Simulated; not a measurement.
# Gap against strain: (6,0) SiC nanotube

How it was computed: unnamed code, plane waves with PAW datasets, PBE, Fermi-Dirac smearing of 0.05 eV, no spin-orbit coupling. The period is scaled from its relaxed value of 5.322 Å and the atoms relax, within the symmetry of the start, at each strain ε (in %); gaps, in eV, are read on a band path.

```tsv
period (Å)	energy (eV a cell)	place of the conduction minimum (Γ = 0, Z = 1)	ε	gap
5.109	+0.727	0.00	−4	0.8523
5.216	+0.181	0.00	−2	0.7902
5.322	0.000	0.00	0	0.7227
5.429	+0.179	0.00	2	0.6493
5.535	+0.709	0.00	4	0.575
```

One run is withheld: period (Å) = 5.641, with ε = 6. Fit a straight line gap = a + b × ε to the 5 rows shown and predict it.

**Fit.** The means are 0 for ε and 0.7179 for gap. The sum of products of deviations is −1.391 and the sum of squares in ε is 40, so b = −1.391 / 40 = −0.03478 and a = 0.7179 − (−0.03478) × 0 = 0.7179. The residuals' standard deviation, with 3 degrees of freedom, is σ = 0.0048.

**Prediction.** gap = 0.7179 + (−0.03478) × 6 = 0.5092. The run gave 0.5048, so the prediction less the run is +0.0045. The standard error of a prediction there, σ√(1 + 1/5 + (6 − 0)²/40), is 0.0069, and the miss is 0.64 times that, for a point outside the fitted range. With so few rows σ is itself uncertain.

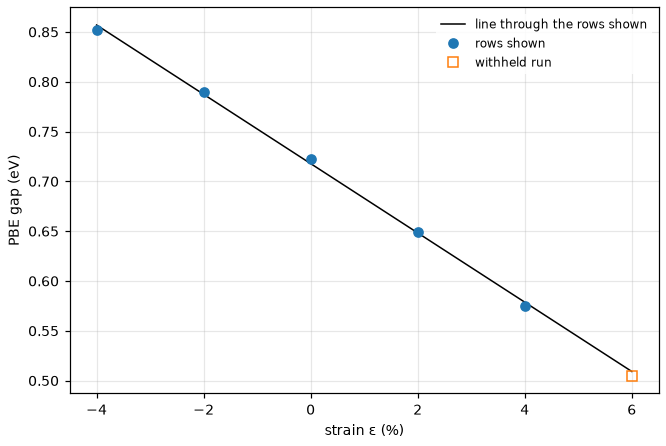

The fitted line, the rows shown and the withheld run.

The gap narrows at every step from compression to tension.

Caveats: Kohn-Sham gaps of a wire among periodic images, which in a check on one flat ribbon (7 Å apart) lowered the gap by 0.2 eV and flattened the slope; the slope b × 100 is a mean deformation potential of the gap, in eV per unit strain. Between neighbouring runs it lies between −3.7 and −3.1 eV. The unstrained row comes from a denser mesh than the others, which shifts its energy a little. Series of this kind are told only where this holds: a gap at every strain (compound wires with polar facets were set aside first). 88 of 101 did.

Measured cost of this study's runs, whether or not they are used above (PBE, SiC, 24 atoms, cutoff 420 eV), all on 4 threads of Arm Neoverse V1, shared host:

| run | k-mesh | runs | wall time |
| --- | --- | --- | --- |
| cell relaxation | 1×1×15 | 1 | 63 s |
| SCF, bands and DOS | 1×1×16 | 1 | 2.4 min |
| relaxation of atoms and bands | 1×1×12 | 3 | 2.6 to 2.7 min each |
| relaxation of atoms and bands | 1×1×11 | 2 | 2.7 min each |

[Logs are printed without paths, hosts, clocks, repeated set-up lines and the standing remarks that a program may print on its own settings, such as how far it seeks lower states.]
